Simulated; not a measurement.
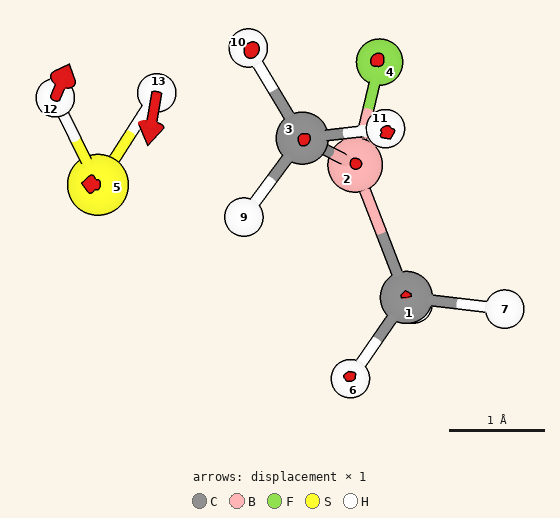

A relaxation of C2H8BFS. The starting structure is drawn; red arrows show the displacements, at their true length. The two geometries are superimposed by the best rigid fit.

A ball-and-stick model, seen from a free direction.

The start comes from PBE-D4/def2-SVP.

Method: RKS PBE0-D4/def2-TZVP.

Input
```yaml
crystal:
  periodic: [false, false, false]
  atoms:
    - {symbol: C, position_ang: [-1.636973, -0.348209, -0.260494]}
    - {symbol: B, position_ang: [-0.102026, -0.194641, -0.583065]}
    - {symbol: C, position_ang: [1.031963, -1.135884, -0.018155]}
    - {symbol: F, position_ang: [0.240263, 0.640767, -1.600433]}
    - {symbol: S, position_ang: [0.408672, 2.075126, 1.342793]}
    - {symbol: H, position_ang: [-1.832651, -0.638398, 0.790154]}
    - {symbol: H, position_ang: [-2.036073, -1.171153, -0.897713]}
    - {symbol: H, position_ang: [-2.224792, 0.558422, -0.505732]}
    - {symbol: H, position_ang: [0.873544, -1.422195, 1.040088]}
    - {symbol: H, position_ang: [2.050451, -0.715620, -0.139402]}
    - {symbol: H, position_ang: [1.006838, -2.082258, -0.606806]}
    - {symbol: H, position_ang: [1.722744, 1.720758, 1.325536]}
    - {symbol: H, position_ang: [0.518338, 2.678586, 0.128029]}
basis:
  gaussian: {orbitals: def2-TZVP}
hamiltonian: {xc: pbe0, dispersion: d4}
relax: {f_tol: 0.005, max_steps: 150}
```

Launched with:
```bash
dft run in.yaml --threads 4 --pin off --events-out ev --progress --plain --max-ram 10444MiB
```

Question: Which element moves most?

Answer: Hydrogen: up to 0.62 Å, against 0.22 Å for sulfur.

Question: Describe the change and its energy.

Answer: Over 37 accepted moves (46 points after the start) the energy falls by 1.22 kcal/mol. Largest force component: 0.55 eV/Å at the start, 0.0049 eV/Å at the end. The line search rejected the trial steps at points 3, 11, 19, 22, 23, 30, 32, 39 and more of the run, counted from 0. The forces were under the threshold at step 20 (counted from 0), but the run went on from there. The largest move after the best rigid fit is that of H13, 0.62 Å. By element the largest moves are H 0.62 Å, S 0.22 Å, F 0.15 Å, C 0.12 Å, B 0.10 Å. Among the contacts that change: S5–H12 1.361 → 1.342 Å, B2–F4 1.360 → 1.343 Å, C1–H7 1.115 → 1.098 Å, C1–H6 1.107 → 1.092 Å. Cost: 2.1 min on 4 threads of Arm Neoverse V2, on a shared host.

Limits of the set-up: the start holds two separate molecules, 2.7 Å apart at their closest, whose relative position is a soft coordinate.
